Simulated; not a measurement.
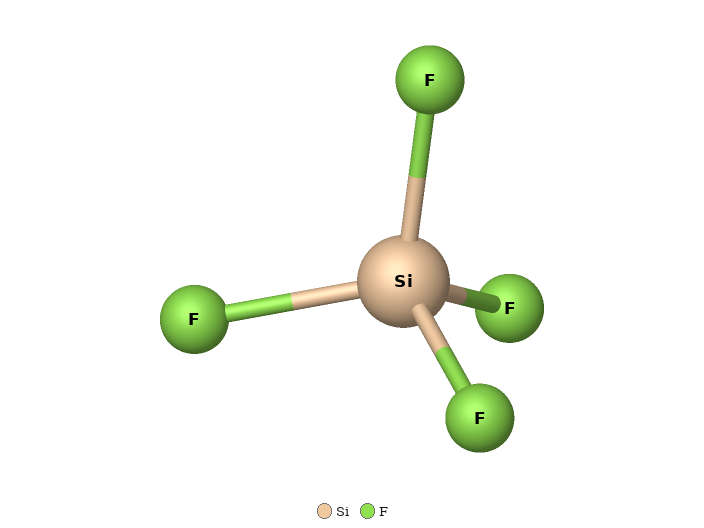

Harmonic vibrations computed with RKS PBE0-D4/def2-TZVP at a stationary point of the same level.

Q: Is this a minimum or a saddle point?

A: A minimum: no imaginary frequency, and the lowest mode lies at 258 cm⁻¹.

Q: How many vibrational modes are there, and where do they lie?

A: 9 modes: 258, 258, 381, 381, 381, 796, 1034, 1034, 1034 cm⁻¹.

Time and hardware: the PBE0-D4/def2-TZVP vibrational analysis behind this (5 atoms in its input) took 16 s of wall time on 8 threads of Intel Xeon at 2.5 GHz. The host was shared, so the time is rough. The program was a development build.
